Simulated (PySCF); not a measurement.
Core-level calculation, with input and output: C$_{2}$H$_{6}$Cl$_{2}$Si$_{2}$

C$_{2}$H$_{6}$Cl$_{2}$Si$_{2}$, SMILES [SiH3][SiH2]C=C(Cl)Cl, computed with delta-SCF UKS SCAN, pcX-2 on the ionised atom, pcseg-1 elsewhere, non-relativistic (PySCF 2.14.0).

It belongs to a series of runs on one base structure; here: no relativity. Figures and captions count atoms from 1; the log counts them from 0 in places.

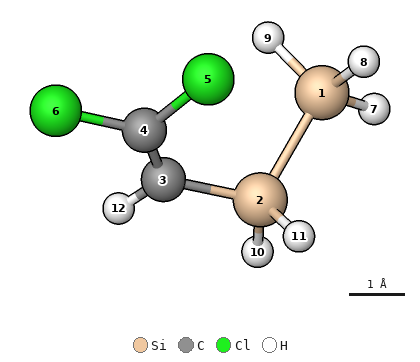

**Figure 1.** The structure as given in the input (ball-and-stick view, seen at a tilt; atoms are numbered from 1 in the order of the input).

## Input
```
{"job": {"kind": "xps", "x2c": false}, "charge": 0, "multiplicity": 1}
Si    -1.880918     0.108866     0.683894
Si    -0.045587     1.119083    -0.389171
C      1.215635    -0.169426    -0.916881
C      1.749028    -1.070768    -0.088327
Cl     1.332515    -1.137297     1.591432
Cl     2.895411    -2.263690    -0.564324
H     -3.135713     0.846029     0.334701
H     -1.720980     0.128608     2.168578
H     -2.013717    -1.305151     0.217238
H     -0.493466     1.821041    -1.630713
H      0.591479     2.126425     0.515655
H      1.546736    -0.219873    -1.958805
```

The first line tells a small driver script what to run in PySCF; the rest is the geometry in Å.

Launch command:
```bash
OMP_NUM_THREADS=1 python <driver script> task.json out
```

## Output
```
ground state, core basis on atom 0 (Si), 172 functions
  cycle   1  E = -1579.15351676  |g| = 5.06e-01
  cycle   2  E = -1579.01470826  |g| = 8.11e-01
  cycle   3  E = -1579.18555376  |g| = 2.14e-01
  cycle   4  E = -1579.19865066  |g| = 5.51e-02
  cycle   5  E = -1579.19961272  |g| = 1.52e-02
  cycle   6  E = -1579.19967282  |g| = 6.27e-03
  cycle   7  E = -1579.19968472  |g| = 1.39e-03
  cycle   8  E = -1579.19968954  |g| = 4.04e-04
  E(ground) = -1579.23184360 Eh
hole in Si 1s of atom 0
  cycle   1  E = -1510.44201881  |g| = 4.32e+00
  cycle   2  E = -1508.98037729  |g| = 2.41e+00
[... 131 cycles left out ...]
  cycle   1  E = -1571.09570336  |g| = 1.70e+00
  cycle   2  E = -1569.43303546  |g| = 1.83e+00
  cycle   3  E = -1570.77462021  |g| = 1.04e+00
  cycle   4  E = -1571.51901151  |g| = 2.68e-01
  cycle   5  E = -1571.55157957  |g| = 1.56e-01
  cycle   6  E = -1571.56251004  |g| = 4.76e-02
  cycle   7  E = -1571.56365647  |g| = 2.28e-02
  cycle   8  E = -1571.56395235  |g| = 7.27e-03
  cycle   9  E = -1571.56398962  |g| = 9.37e-04
  cycle  10  E = -1571.56398734  |g| = 4.28e-04
  E(ion) = -1571.63043446 Eh   <S^2> = 0.7518   hole on atom = 1.001   binding energy = 207.278 eV
  2p3/2 = 206.666 eV   2p1/2 = 208.294 eV
```

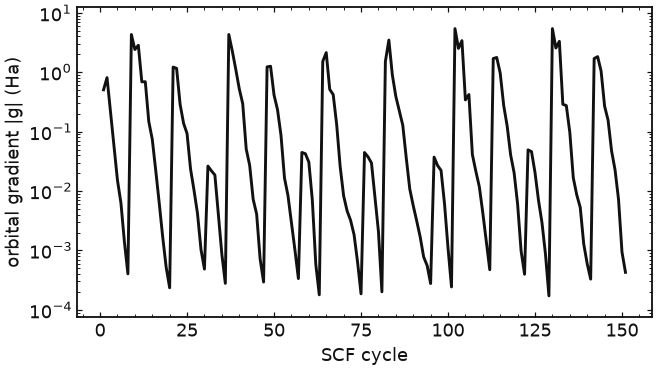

**Figure 2.** Convergence of the self-consistent field: orbital gradient |g| against the SCF cycle. All cycles printed in the log are drawn one after another.

## Key numbers

```tsv
quantity	value
outcome	converged
hardware	1 CPU thread, shared host
wall time	72 s
peak memory	0.71 GiB
```

Hardware: one thread of Arm Neoverse V1. The machine was shared with other jobs.
